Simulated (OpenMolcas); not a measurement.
# CH5FOSn (SMILES C[O][SnH2][F]): a chain of runs

Aim: the energy (HF/ANO-R0), then the energy (CASSCF(2,2)/ANO-R1), then an energy scan (CASPT2(2,2)/ANO-R1), then an energy scan (SC-NEVPT2(2,2)/ANO-R1), then an energy scan (MC-PDFT[tPBE](2,2)/ANO-R1) of CH5FOSn. 

The calculation is run with OpenMolcas 26.06.

### 1 The molecule

The species is CH5FOSn (9 atoms), meant as a singlet with charge 0. As SMILES, `C[O][SnH2][F]`. Geometry: relaxed at PBE0-D4/def2-TZVP. This is one conformer, not always the lowest.

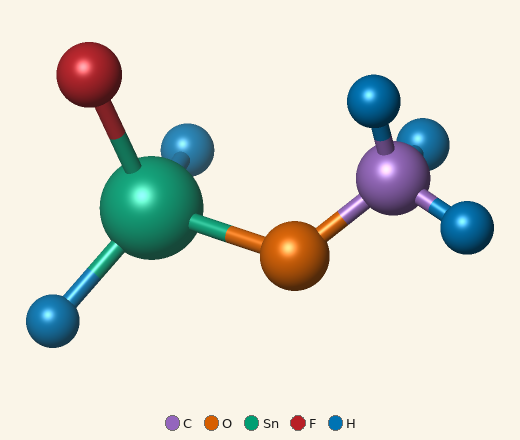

Viewed from a chosen angle; carbon purple, oxygen orange, tin teal, fluorine red, hydrogen blue.

### 2 The energy at HF/ANO-R0 (sfX2C) (run 1)

Input file geom.xyz:

```xyz
9

C      0.518500     1.372900     0.070100
O      0.868000     0.081800    -0.373800
Sn    -0.399500    -1.388400    -0.243800
F     -0.697400    -1.629400     1.640500
H      1.313300     2.060500    -0.231100
H     -0.420600     1.731700    -0.373400
H      0.422100     1.418200     1.160900
H     -1.916000    -0.924300    -0.859900
H      0.399900    -2.769100    -0.806400
```

Input file step1.inp:

```
&GATEWAY
  Coord
  geom.xyz
  Basis
  ANO-R0
  Group
  NoSym

&SEWARD

&SCF
  PrOrbitals
  0

&LOCALISATION
  Occupied
  Freeze
  Pipek-Mezey

&LOCALISATION
  FileOrb
  $Project.LocOrb
  Virtual
  Pipek-Mezey
```

The run is started by

```console
$ export MOLCAS_MEM=1860
$ pymolcas step1.inp > step1.log
```

Log:

```text
--- Start Module: gateway ---
[...]
--- Stop Module: gateway /rc=_RC_ALL_IS_WELL_ ---
[...]
      Basis functions           47
[...]
       Convergence after  13 Iterations
[...]
::    Total SCF energy                              -6388.3323897210
[...]
      Total spin, S                                     0.0000000000
[...]
      Total electronic charge=   78.000000
      Total            charge=   -0.000000
[...]
      Dipole Moment (debye):
      Origin of the operator (angstrom)=   -0.2399   -1.0360   -0.0251
                   X=  6.0827E-01               Y=  7.6959E-01               Z=  4.1477E-01           Total=  1.0650E+00
      Quadrupole Moment (debye*angstrom):
[...]
--- Start Module: localisation ---
[...]
--- Stop Module: localisation /rc=_RC_ALL_IS_WELL_ ---
--- Start Module: localisation ---
[...]
--- Stop Module: localisation /rc=_RC_ALL_IS_WELL_ ---
[...]
```

Run time: 8.7 s. Hardware: 1 thread of AMD EPYC 7R43 (Zen 3), shared host; peak memory 0.41 GiB.

### 3 A single-point energy at CASSCF(2,2)/ANO-R1 (sfX2C, RICD fitting) (run 2)

geom.xyz is that of step 2.

Input file step2.inp:

```
&GATEWAY
  Coord = geom.xyz
  Basis = ANO-R0
  Group = NoSym

&SEWARD

&RASSCF
  FileOrb = $CurrDir/step1.LocOrb
  Alter = 1
  1 40 43
  Spin = 1
  Nactel = 2 0 0
  Inactive = 38
  Ras2 = 2
  OrbListing = Nothing
>>> COPY $Project.RunFile RUNFIL1
>>> COPY $Project.RasOrb INPORB

&GATEWAY
  Coord = geom.xyz
  Basis = ANO-R1
  Group = NoSym
  RICD

&SEWARD
>>> COPY $Project.RunFile RUNFIL2

&EXPBAS

&RASSCF
  FileOrb = $Project.ExpOrb
  Spin = 1
  Nactel = 2 0 0
  Inactive = 38
  Ras2 = 2
  OrbListing = Nothing
  OrbAppear = Compact
```

The run is started by

```console
$ export MOLCAS_MEM=1860
$ pymolcas step2.inp > step2.log
```

Log:

```text
--- Start Module: gateway ---
[...]
--- Stop Module: gateway /rc=_RC_ALL_IS_WELL_ ---
[...]
      Basis functions           47
[...]
      Number of active orbitals                  2
[...]
      Spin quantum number                      0.0
[...]
      Active orbitals                            2
[...]
      Number of CSFs                             3
[...]
      Number of root(s) required                 1
[...]
      Convergence after 15 iterations
[...]
      printout of CI-coefficients larger than  0.05 for root  1
      energy=   -6388.355958
      conf/sym  11     Coeff  Weight
             1  20   0.98626 0.97271
             3  02  -0.16520 0.02729
      Natural orbitals and occupation numbers for root  1
      sym 1:   1.945418   0.054582
      ************************************************************************************************************************
      *                                                    Final results                                                     *
[...]
::    RASSCF root number  1 Total energy:  -6388.35595761
[...]
      Basis functions          110
[...]
--- Start Module: expbas ---
[...]
--- Stop Module: expbas /rc=_RC_ALL_IS_WELL_ ---
--- Start Module: rasscf ---
[...]
      Convergence after 21 iterations
[...]
      Natural orbitals and occupation numbers for root  1
      sym 1:   1.976383   0.023617
      ************************************************************************************************************************
      *                                                    Final results                                                     *
[...]
::    RASSCF root number  1 Total energy:  -6389.15056182
[...]
      Total electronic charge=   78.000000
      Total            charge=   -0.000000
[...]
      Dipole Moment (debye):
      Origin of the operator (angstrom)=   -0.2399   -1.0360   -0.0251
                   X= -8.7703E-01               Y=  3.2311E-01               Z= -2.4213E+00           Total=  2.5954E+00
      Quadrupole Moment (debye*angstrom):
[...]
--- Stop Module: rasscf /rc=_RC_ALL_IS_WELL_ ---
[...]
```

Wall time 39 s (1 thread of AMD EPYC 7R43 (Zen 3), shared host); peak memory 0.41 GiB.

### 4 An energy scan at CASPT2(2,2)/ANO-R1 (sfX2C, RICD fitting, ipea shift 0.25 Eh, pt2 variant SS) (run 3)

Input file step3.inp:

```
>>> COPY $CurrDir/step2.RasOrb $Project.RasOrb
>>> ForEach K in (1, 2, 3, 4, 5, 6, 7, 8, 9)
&gateway
coord=$CurrDir/point$K.xyz
basis=ANO-R1
group=NoSym
ricd
&seward
&rasscf
fileorb=$Project.RasOrb
spin=1
nactel=2 0 0
inactive=38
ras2=2
orblisting=Nothing
orbappear=Compact
&caspt2
imaginary=0.2
frozen=21
>>> EndDo
```

The run is started by

```console
$ export MOLCAS_MEM=1860
$ pymolcas step3.inp > step3.log
```

Log:

```text
[...]
      Basis functions          110
[...]
      Number of active orbitals                  2
[...]
      Spin quantum number                      0.0
[...]
      Active orbitals                            2
[...]
      Number of CSFs                             3
[...]
      Number of root(s) required                 1
[...]
      Convergence after 16 iterations
[...]
      Natural orbitals and occupation numbers for root  1
      sym 1:   1.984764   0.015236
      ************************************************************************************************************************
      *                                                    Final results                                                     *
[...]
::    RASSCF root number  1 Total energy:  -6389.12636068
[...]
::    CASPT2 Root  1     Total energy:  -6390.06270068
[...]
      Convergence after 16 iterations
[...]
      Natural orbitals and occupation numbers for root  1
      sym 1:   1.976412   0.023588
      ************************************************************************************************************************
      *                                                    Final results                                                     *
[...]
      Convergence after 19 iterations
[...]
      Natural orbitals and occupation numbers for root  1
      sym 1:   1.405252   0.594748
      ************************************************************************************************************************
      *                                                    Final results                                                     *
[...]
      Convergence after 19 iterations
[...]
      Natural orbitals and occupation numbers for root  1
      sym 1:   1.184995   0.815005
      ************************************************************************************************************************
      *                                                    Final results                                                     *
[...]
      Convergence after 20 iterations
[...]
      Natural orbitals and occupation numbers for root  1
      sym 1:   1.064157   0.935843
      ************************************************************************************************************************
      *                                                    Final results                                                     *
[...]
::    RASSCF root number  1 Total energy:  -6389.04640404
[...]
::    CASPT2 Root  1     Total energy:  -6389.95162283
[...]
      Convergence after  8 iterations
[...]
::    RASSCF root number  1 Total energy:  -6389.04586999
[...]
::    CASPT2 Root  1     Total energy:  -6389.95054055
[...]
```

Wall time 4.9 min (1 thread of AMD EPYC 7R43 (Zen 3), shared host); peak memory 0.27 GiB.

The scan, from its lowest point:

| Sn3–O2 (Å) | energy (kJ/mol) |
| --- | --- |
| 1.751 | 56.3 |
| 1.945 | 0.0 |
| 2.140 | 36.4 |
| 2.432 | 137.5 |
| 2.821 | 251.4 |
| 3.307 | 317.6 |
| 3.891 | 340.4 |
| 4.669 | 347.9 |
| 5.836 | 350.8 |

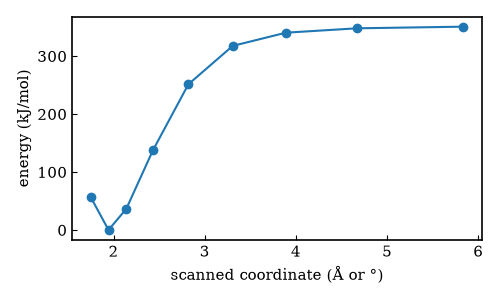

Energy along the scan.

### 5 The energy along one coordinate at SC-NEVPT2(2,2)/ANO-R1 (sfX2C, RICD fitting, pt2 variant SC-NEVPT2) (run 4)

Input file step4.input:

```
>>> COPY $CurrDir/step2.RasOrb $Project.RasOrb
>>> ForEach K in (1, 2, 3, 4, 5, 6, 7, 8, 9)
&GATEWAY
Coord=$CurrDir/point$K.xyz
Basis=ANO-R1
Group=NoSym
RICD
&SEWARD
&RASSCF
FileOrb=$Project.RasOrb
Spin=1
Nactel=2 0 0
Inactive=38
Ras2=2
OrbListing=Nothing
OrbAppear=Compact
&CASPT2
SC-NEVPT2
Frozen=21
>>> EndDo
```

The run is started by

```console
$ export MOLCAS_MEM=1860
$ pymolcas step4.input > step4.log
```

Log:

```text
[...]
      Basis functions          110
[...]
      Number of active orbitals                  2
[...]
      Spin quantum number                      0.0
[...]
      Active orbitals                            2
[...]
      Number of CSFs                             3
[...]
      Number of root(s) required                 1
[...]
      Convergence after 16 iterations
[...]
      printout of CI-coefficients larger than  0.05 for root  1
      energy=   -6389.126361
      conf/sym  11     Coeff  Weight
             1  20   0.99618 0.99238
             3  02  -0.08728 0.00762
      Natural orbitals and occupation numbers for root  1
      sym 1:   1.984764   0.015236
      ************************************************************************************************************************
      *                                                    Final results                                                     *
[...]
::    RASSCF root number  1 Total energy:  -6389.12636068
[...]
      E2 (Variational):          -0.9330842568
[...]
::    SC-NEVPT2 Root  1     Total energy:  -6390.05929264
[...]
      Convergence after 16 iterations
[...]
      Natural orbitals and occupation numbers for root  1
      sym 1:   1.976412   0.023588
      ************************************************************************************************************************
      *                                                    Final results                                                     *
[...]
      Convergence after 19 iterations
[...]
      Natural orbitals and occupation numbers for root  1
      sym 1:   1.405252   0.594748
      ************************************************************************************************************************
      *                                                    Final results                                                     *
[...]
      Convergence after 19 iterations
[...]
      Natural orbitals and occupation numbers for root  1
      sym 1:   1.184995   0.815005
      ************************************************************************************************************************
      *                                                    Final results                                                     *
[...]
      Convergence after 20 iterations
[...]
::    RASSCF root number  1 Total energy:  -6389.04640404
[...]
::    SC-NEVPT2 Root  1     Total energy:  -6389.94754351
[...]
      Convergence after  8 iterations
[...]
::    RASSCF root number  1 Total energy:  -6389.04586999
[...]
      E2 (Variational):          -0.9007033825
[...]
      Reference weight:           0.81767
[...]
::    SC-NEVPT2 Root  1     Total energy:  -6389.94657337
[...]
```

Wall time 4.9 min (1 thread of AMD EPYC 7R43 (Zen 3), shared host); peak memory 0.27 GiB.

The scan, from its lowest point:

| Sn3–O2 (Å) | energy (kJ/mol) |
| --- | --- |
| 1.751 | 61.8 |
| 1.945 | 0.0 |
| 2.140 | 31.2 |
| 2.432 | 130.1 |
| 2.821 | 253.6 |
| 3.307 | 325.0 |
| 3.891 | 348.1 |
| 4.669 | 355.2 |
| 5.836 | 357.7 |

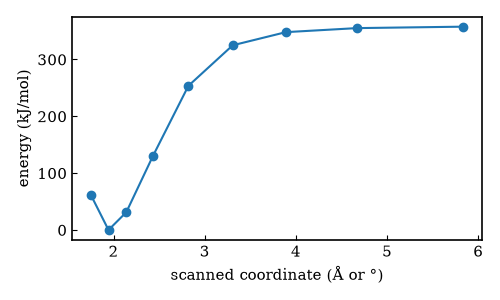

Energy along the scan.

### 6 An energy scan at MC-PDFT[tPBE](2,2)/ANO-R1 (sfX2C, RICD fitting) (run 5)

Input file step5.input:

```
>>> EXPORT MOLCAS_PRINT=2
>>> COPY $CurrDir/step2.RasOrb $Project.RasOrb
>>> ForEach K in (1, 2, 3, 4, 5, 6, 7, 8, 9)

&GATEWAY
 Coord
 $CurrDir/point$K.xyz
 Basis
 ANO-R1
 Group
 NoSym
 RICD

&SEWARD

&RASSCF
 FileOrb
 $Project.RasOrb
 Spin
 1
 Nactel
 2 0 0
 Inactive
 38
 Ras2
 2
 OrbListing
 Nothing
 OrbAppear
 Compact

&MCPDFT
 KSDFT
 T:PBE
>>> EndDo
```

The run is started by

```console
$ export MOLCAS_MEM=1860
$ pymolcas step5.input > step5.log
```

Log:

```text
--- Start Module: gateway ---
[...]
      Basis functions          110
[...]
      Number of active orbitals                  2
[...]
      Spin quantum number                      0.0
[...]
      Active orbitals                            2
[...]
      Number of CSFs                             3
[...]
      Number of root(s) required                 1
[...]
      Convergence after 16 iterations
[...]
      printout of CI-coefficients larger than  0.05 for root  1
      energy=   -6389.126361
      conf/sym  11     Coeff  Weight
             1  20   0.99618 0.99238
             3  02  -0.08728 0.00762
      Natural orbitals and occupation numbers for root  1
      sym 1:   1.984764   0.015236
      ************************************************************************************************************************
      *                                                    Final results                                                     *
[...]
::    RASSCF root number  1 Total energy:  -6389.12636068
[...]
::    MCPDFT root number  1 Total energy:  -6392.24516042
[...]
      Convergence after 16 iterations
[...]
      Natural orbitals and occupation numbers for root  1
      sym 1:   1.976412   0.023588
      ************************************************************************************************************************
      *                                                    Final results                                                     *
[...]
      Convergence after 19 iterations
[...]
      Natural orbitals and occupation numbers for root  1
      sym 1:   1.405252   0.594748
      ************************************************************************************************************************
      *                                                    Final results                                                     *
[...]
      Convergence after 19 iterations
[...]
      Natural orbitals and occupation numbers for root  1
      sym 1:   1.184995   0.815005
      ************************************************************************************************************************
      *                                                    Final results                                                     *
[...]
      Convergence after 20 iterations
[...]
::    RASSCF root number  1 Total energy:  -6389.04640404
[...]
::    MCPDFT root number  1 Total energy:  -6392.13902562
[...]
      Convergence after  8 iterations
[...]
::    RASSCF root number  1 Total energy:  -6389.04586999
[...]
      Total electronic charge=   78.000000
      Total            charge=   -0.000000
[...]
::    MCPDFT root number  1 Total energy:  -6392.13838433
[...]
```

It took 4.6 min on 1 thread of AMD EPYC 7R43 (Zen 3), shared host; peak memory 0.27 GiB.

The scan, from its lowest point:

| Sn3–O2 (Å) | energy (kJ/mol) |
| --- | --- |
| 1.751 | 64.1 |
| 1.945 | 0.0 |
| 2.140 | 26.4 |
| 2.432 | 114.1 |
| 2.821 | 230.3 |
| 3.307 | 309.5 |
| 3.891 | 336.0 |
| 4.669 | 342.8 |
| 5.836 | 344.5 |

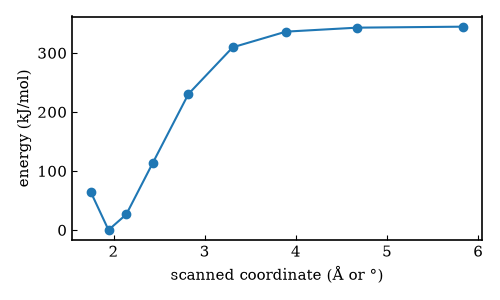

Energy along the scan.

### 7 Summary of results

| quantity | value |
| --- | --- |
| run 1, HF/ANO-R0: total energy | -6388.33239 Eh |
| run 1, HF/ANO-R0: dipole moment | 1.07 D |
| run 1, HF/ANO-R0: HOMO energy | -11.32 eV |
| run 1, HF/ANO-R0: LUMO energy | 1.91 eV |
| run 1, HF/ANO-R0: HOMO–LUMO gap | 13.23 eV |
| run 2, CASSCF(2,2)/ANO-R1: total energy | -6389.15056 Eh |
| run 2, CASSCF(2,2)/ANO-R1: dipole moment (CASSCF density) | 2.60 D |
| run 3, CASPT2(2,2)/ANO-R1: lowest energy of the scan | -6390.08415 Eh |
| run 4, SC-NEVPT2(2,2)/ANO-R1: lowest energy of the scan | -6390.08283 Eh |
| run 5, MC-PDFT[tPBE](2,2)/ANO-R1: lowest energy of the scan | -6392.26959 Eh |

Mulliken charges (run 2, CASSCF(2,2)/ANO-R1) run from -0.59 on O2 to +1.41 on Sn3; they depend strongly on the basis.
